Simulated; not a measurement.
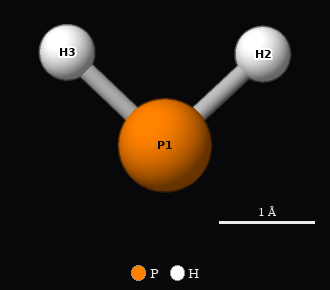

The structure as given in the input (ball-and-stick view, seen on its broad side; atoms are numbered from 1 in the order of the input). Bond lengths as drawn: H–P 1.42 Å.

**Geometry relaxation, with input and output: PH₂**

The run: geometry relaxation of PH₂, multiplicity 2. Method and program: B3LYP/def2-SVP, UKS.

Figures and captions count atoms from 1; the log counts them from 0 in places.

Input file
```yaml
crystal:
  periodic: [false, false, false]
  atoms:
    - {symbol: P, position_ang: [-0.680560, 0.421300, 1.774860]}
    - {symbol: H, position_ang: [-0.829160, 1.815640, 1.538880]}
    - {symbol: H, position_ang: [-2.041750, 0.144830, 1.470480]}
basis:
  gaussian:
    orbitals: def2-SVP
magnetization:
  spin_polarized: true
  initial_magnetization: 1
hamiltonian:
  xc: {name: B3LYP}
relax: {}
```

Machine: 8 threads of Arm Neoverse V2, 24 GiB of memory available, shared host.

Run as:
```bash
dft run run.yaml --threads 8 --pin off --max-ram 17400MiB --events-out events.jsonl --progress --plain --runs-dir runs
```

Log
```
The last accepted step is kept in runs//last_step.txt (removed where the run ends without a failure and the disk answers)
Functional definition: B3LYP
  name "B3LYP"
  parameter a0 = 0.2
  parameter ax = 0.72
  parameter ac = 0.81
  exchange = (1 - a0 - ax)*slater_x + ax*b88_x + a0*exact_x
  correlation = (1 - ac)*vwn_rpa_c + ac*lyp_c
282 factors; integrals over basis functions are off by at most 3.3e-4 eV
mean field evaluation 1: about -9317.4494 eV, gradient 4.7e0 eV
mean field evaluation 2: about -9317.6034 eV, gradient 2.3e0 eV
mean field evaluation 4: about -9317.6376 eV, gradient 1.1e-1 eV
mean field evaluation 8: about -9317.6372 eV, gradient 1.1e-3 eV
mean field -9317.63723132 eV, -342.4168525296 hartree, gradient 2.3e-5 eV, S^2 0.753767; 0 other end points of the search recorded, 0 dependent functions left out
the calculation of the forces begins
reference -9317.63737193 eV, -342.4168576970 hartree; 9, 8 occupied and 19, 20 virtual orbitals, 282 factors
relax step   1: F+E_penalty+E_count = -9317.63723132 eV  Δ(F+E_penalty+E_count) = +0.000e0 eV  max|allowed force component| = 3.675e-1 eV/Å  Δτ_max = 0.0000 Å  (23 SCF iters, accepted)
these checks for a lower state are left out or cut short: starts, cluster_reference, orbital_swaps, neighbouring_geometries, increment
282 factors; integrals over basis functions are off by at most 3.3e-4 eV
mean field evaluation 16: about -9317.6415 eV, gradient 7.0e-3 eV
mean field -9317.64148695 eV, -342.4170089210 hartree, gradient 2.6e-5 eV, S^2 0.753789; 0 other end points of the search recorded, 0 dependent functions left out
the calculation of the forces begins
reference -9317.64162755 eV, -342.4170140881 hartree; 9, 8 occupied and 19, 20 virtual orbitals, 282 factors
relax step   2: F+E_penalty+E_count = -9317.64148695 eV  Δ(F+E_penalty+E_count) = -4.256e-3 eV  max|allowed force component| = 9.892e-2 eV/Å  Δτ_max = 0.0177 Å  (22 SCF iters, accepted)
these checks for a lower state are left out or cut short: starts, cluster_reference, orbital_swaps, neighbouring_geometries, increment
282 factors; integrals over basis functions are off by at most 3.4e-4 eV
mean field -9317.64224090 eV, -342.4170366283 hartree, gradient 1.0e-5 eV, S^2 0.753797; 0 other end points of the search recorded, 0 dependent functions left out
the calculation of the forces begins
reference -9317.64238171 eV, -342.4170418029 hartree; 9, 8 occupied and 19, 20 virtual orbitals, 282 factors
relax step   3: F+E_penalty+E_count = -9317.64224090 eV  Δ(F+E_penalty+E_count) = -7.540e-4 eV  max|allowed force component| = 1.961e-3 eV/Å  Δτ_max = 0.0094 Å  (23 SCF iters, accepted)
282 factors; integrals over basis functions are off by at most 3.4e-4 eV
mean field evaluation 32: about -9317.6421 eV, gradient 1.1e-1 eV
```

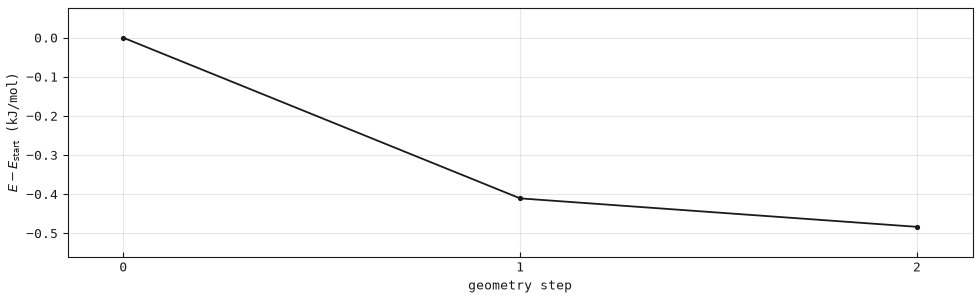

Progress of the relaxation, step by step (the first geometry is step 0 here and step 1 in the log).

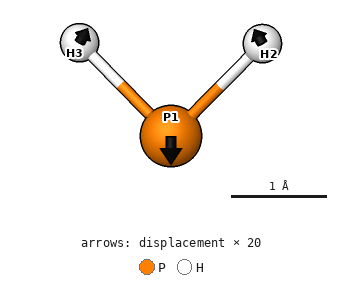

The starting structure with the displacements as black arrows, magnified 20 times (ball-and-stick view, seen at a tilt). The two geometries are laid on each other by the best rigid fit. The energy falls by 0.48 kJ/mol in 2 geometry steps. The largest force component goes from 0.37 to 0.002 eV/Å. P1 moves most after the best rigid fit: 0.016 Å. By element the largest moves are P 0.016 Å, H 0.009 Å. Among the contacts that change: P1–H2 1.422 → 1.435 Å. (Atoms are counted from 1 in the order of the input.)

```
mean field -9317.64224090 eV, -342.4170366283 hartree, gradient 1.0e-5 eV, S^2 0.753797; 1 other end points of the search recorded, 0 dependent functions left out
the calculation of the forces begins
reference -9317.64238171 eV, -342.4170418029 hartree; 9, 8 occupied and 19, 20 virtual orbitals, 282 factors
Total energy: -9317.64238171 eV, -342.4170418029 hartree
Atom 0 at    -0.668438     0.412330     1.779198 Å, force     0.000462    -0.000339     0.000165 eV/Å
Atom 1 at    -0.838035     1.816244     1.536553 Å, force    -0.001529    -0.001622    -0.000155 eV/Å
Atom 2 at    -2.044997     0.153196     1.468469 Å, force     0.001068     0.001961    -0.000009 eV/Å
Dipole moment:    -0.113638     0.084138    -0.040671 e Å
```

Trajectory as extended XYZ (Å, eV, eV/Å), 3 frames, from step=1 to step=3
```
3
Properties=species:S:1:pos:R:3:forces:R:3 step=1 energy=-9317.63723
P    -0.6806    0.4213    1.7749    0.3675  -0.2719   0.1315
H    -0.8292    1.8156    1.5389   -0.1115   0.2353  -0.0617
H    -2.0417    0.1448    1.4705   -0.2560   0.0366  -0.0698
3
Properties=species:S:1:pos:R:3:forces:R:3 step=2 energy=-9317.64149
P    -0.6669    0.4112    1.7798    0.0586  -0.0433   0.0210
H    -0.8443    1.8093    1.5360    0.0268   0.0989  -0.0073
H    -2.0403    0.1613    1.4685   -0.0854  -0.0556  -0.0137
3
Properties=species:S:1:pos:R:3:forces:R:3 step=3 energy=-9317.64224
P    -0.6684    0.4123    1.7792    0.0005  -0.0003   0.0002
H    -0.8380    1.8162    1.5366   -0.0015  -0.0016  -0.0002
H    -2.0450    0.1532    1.4685    0.0011   0.0020   0.0000
```

Summary

```json
{"quantity": "outcome", "value": "converged"}
{"quantity": "total energy", "value": "−342.417042 hartree"}
{"quantity": "basis functions", "value": "28"}
{"quantity": "largest force", "value": "0.002 eV/Å"}
{"quantity": "⟨S²⟩", "value": "0.754"}
{"quantity": "SCF solution under orbital rotations", "value": "stable"}
{"quantity": "dipole moment", "value": "0.71 D"}
{"quantity": "wall time", "value": "0.52 s (CPU time 2.4 s)"}
{"quantity": "peak memory", "value": "0.088 GiB"}
```
